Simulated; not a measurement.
# W(110) / 1 layer V(110) / W(110): conductance against the span of the transmission's k-mesh, part 2 of 2

Wanted: the least effort in the span of the transmission's k-mesh that serves for the transmission of W(110) / 1 layer V(110) / W(110).

unnamed code; plane-wave DFT, PBE, PAW files; ballistic transport by layer matching (Landauer), zero bias.

So far, junction conductance per cell (G₀): step 4 (rung 3) 0.622; step 5 (rung 4) 0.549; step 6 (rung 5) 0.539. Also lead conductance per cell (G₀): step 4 0.821; step 5 0.787; step 6 0.791.

### Step 7. Rung 6

This rung of a ladder sets the span of the transmission's k-mesh to 150 Å.

Contents of input.yaml:

```yaml
crystal:
  lattice:
    - [1.5824, -2.2378515411, 0.0]
    - [1.5824, 2.2378515411, 0.0]
    - [0.0, 0.0, 22.0968007151]
  atoms:
    - { symbol: W, position: [0.0, 0.0, 0.0506374558] }
    - { symbol: W, position: [0.5, 0.5, 0.1519123675] }
    - { symbol: W, position: [0.0, 0.0, 0.2531872792] }
    - { symbol: W, position: [0.5, 0.5, 0.3544621909] }
    - { symbol: V, position: [0.0, 0.0, 0.4493625442] }
    - { symbol: W, position: [0.5, 0.5, 0.5442628974] }
    - { symbol: W, position: [0.0, 0.0, 0.6455378091] }
    - { symbol: W, position: [0.5, 0.5, 0.7468127208] }
    - { symbol: W, position: [0.0, 0.0, 0.8480876325] }
    - { symbol: W, position: [0.5, 0.5, 0.9493625442] }
kpoints:
  mp_grid: { grid: [12, 12, 2] }
hamiltonian:
  xc: pbe
scf:
  occupations: { method: fermi_dirac, width: 0.1 }
output:
  transmission:
    leads: [[0, 1]]
    kmesh: [60, 60]
    e_range: [-0.27, 0.27]
    de: 0.036
```

Started as:

```console
dft run input.yaml --threads 4 --pin off --max-ram 8192MiB --backend cpu --events-out ev --progress --plain --runs-dir out
```

Numbers of over 12 decimals in the logs are rounded to 6 here.

Output:

```text
[...]
Crystal: 10 atoms, lattice volume = 156.497 Å³
Basis set: ecut = 420 eV, 3103 PW (Γ)
Bands: 84, of which v1, the nominal top of the filled ones, is band 70 counted from 1 (69 counted from 0)
Symmetry: 8 space group operations
[...]
k-points: 86 of 288
[...]
--- Transmission ---
  basis      : 63 plane waves across, 38 finite elements along
  points     : 931, standing for a mesh of 60 x 60
[...]
filled         : 69.9 meV under the level at which it is neutral
    channels       : 7.855556e-1 a spin
[...]
slowest decay  : 0.0079 /Å at (-0.3500, 0.2667)
  junction   : crystal 0 to crystal 0, -0.70 to 19.16 Å
    transmission   : 5.335573e-1 a spin
[...]
resistance     : 5.2740e-4 Ω µm² beyond half of each lead's own
[key lines of the parts left out:]
SCF converged after 8 iterations
Free energy (F): -96376.069843 eV
Fermi energy:    21.935534 eV
```

It took 6 min on 4 threads of Intel Xeon Platinum 8488C (Sapphire Rapids), shared host; peak memory 1.1 GiB.

This step gave:

* ballistic conductance of the lead: 8.47e14 S/m²
* estimated errors of the lead's conductance: 0, 2.6, 4.4 % (band edges, k-mesh, distance from neutral)
* lead conductance per cell: 0.7746 G₀
* conductance of the junction: 5.86e14 S/m²
* junction conductance per cell: 0.5353 G₀
* estimated errors of the junction's conductance: 0.1, 0, 2.1, 1.2, 0.8 % (energy step, band edges, k-mesh, leads' steps, distance from neutral)
* area resistance that the stack adds (contact term taken off, spin by spin): 0.5274 fΩ m²

The conductance of the junction is 5.9e14 S/m², 0.62 % under the 5.9e14 S/m² of the last finished run, within the error estimates, leads' steps apart, of 5.2 and 2.1 %.

### Step 8. The ladder

Times are for 4 threads of Intel Xeon Platinum 8488C (Sapphire Rapids), shared host. The runs compared:

| no. | rung (Å) | conductance of the junction (S/m²) | area resistance that the stack adds (contact term taken off, spin by spin) (fΩ m²) | time | memory (GiB) |
| --- | --- | --- | --- | --- | --- |
| 1 | 35 | 6.80e14 | 0.3568 | 38 s | 1.1 |
| 2 | 60 | 6.00e14 | 0.5049 | 69 s | 1.1 |
| 3 | 100 | 5.89e14 | 0.5414 | 2.8 min | 1.1 |
| 4 | 150 | 5.86e14 | 0.5274 | 6 min | 1.1 |

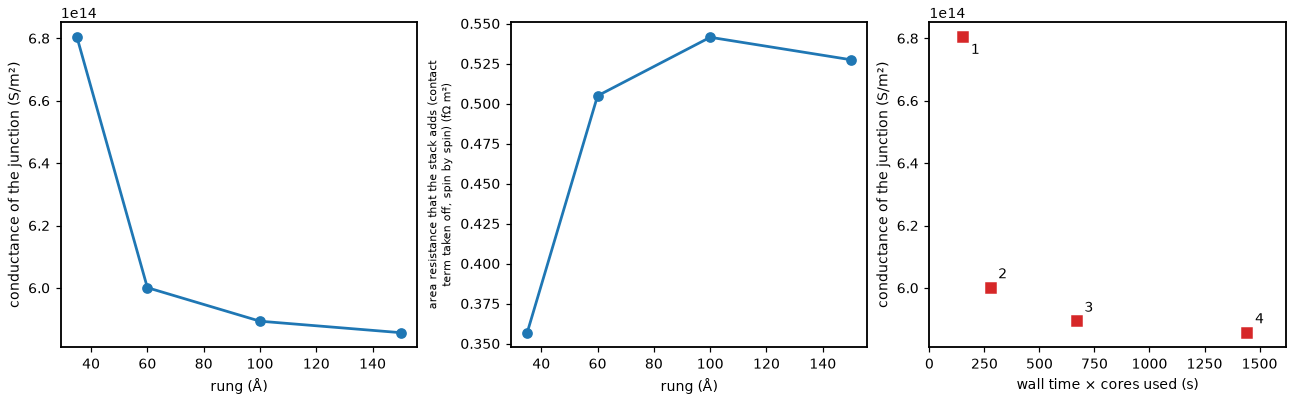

The series as plots; the last panel sets the first result against cost, with the runs numbered as in the table.

The runs together. Transmission, zone mean against energy, zero at the Fermi level:

| energy (eV) | 35 | 60 | 100 | 150 |
| --- | --- | --- | --- | --- |
| -0.270 | 0.600 | 0.547 | 0.566 | 0.561 |
| -0.234 | 0.606 | 0.536 | 0.560 | 0.556 |
| -0.198 | 0.612 | 0.538 | 0.550 | 0.548 |
| -0.162 | 0.626 | 0.533 | 0.549 | 0.548 |
| -0.126 | 0.632 | 0.542 | 0.546 | 0.545 |
| -0.090 | 0.630 | 0.549 | 0.542 | 0.541 |
| -0.054 | 0.628 | 0.548 | 0.534 | 0.534 |
| -0.018 | 0.627 | 0.551 | 0.538 | 0.534 |
| 0.018 | 0.621 | 0.547 | 0.539 | 0.534 |
| 0.054 | 0.610 | 0.545 | 0.539 | 0.535 |
| 0.090 | 0.612 | 0.549 | 0.544 | 0.541 |
| 0.126 | 0.601 | 0.550 | 0.548 | 0.546 |
| 0.162 | 0.591 | 0.552 | 0.551 | 0.557 |
| 0.198 | 0.575 | 0.560 | 0.555 | 0.566 |
| 0.234 | 0.582 | 0.574 | 0.563 | 0.575 |
| 0.270 | 0.568 | 0.591 | 0.577 | 0.590 |

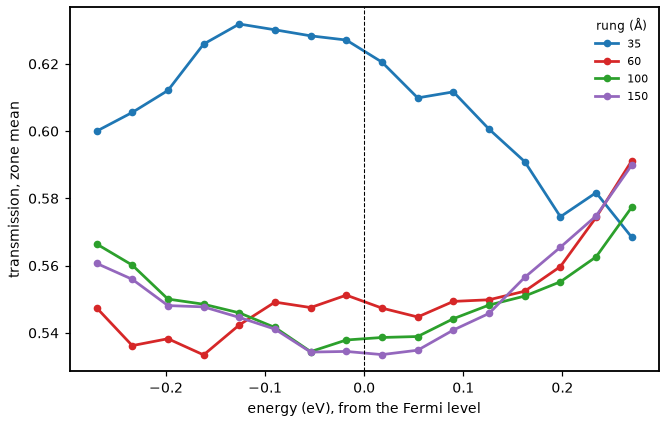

Transmission, zone mean against energy.

### Step 9. What came out

- conductance, span of the transmission's k-mesh 35: 0.6803×10¹⁵ S/m²
- conductance, span of the transmission's k-mesh 60: 0.6001×10¹⁵ S/m²
- conductance, span of the transmission's k-mesh 100: 0.5893×10¹⁵ S/m²
- conductance, span of the transmission's k-mesh 150: 0.5857×10¹⁵ S/m²

Over the ladder the conductance spans 63 %. Distance from the last rung (150, 6 min): 10: 26 % in 18 s; 20: 23 % in 20 s; 35: 16 % in 38 s; 60: 2.5 % in 69 s; 100: 0.63 % in 2.8 min. From 100 on, every rung lies within 2 % of the last, at 46 % of its time. The area resistance, a difference of two terms and so more sensitive, spans 0.357 to 0.541 fΩ m² over the rungs at advised settings. The last rung is a reference, not a proven limit, and errors from the settings that all rungs share don't show in this ladder. Spin-orbit coupling is left out, which matters for W. Among the rungs at advised settings, the program's error estimates for the conductances, leads' steps apart, run from 2.1 to 24 %. V(110) is stretched by 4.6 % in plane to fit W(110).

[Logs are printed without paths, hosts, clocks, repeated set-up lines and the standing remarks that a program may print on its own settings, such as how far it seeks lower states.]

[Hosts, paths, dates, database ids (printed as entryN), source tags and the programs' standing remarks are cut or masked in the printed files.]
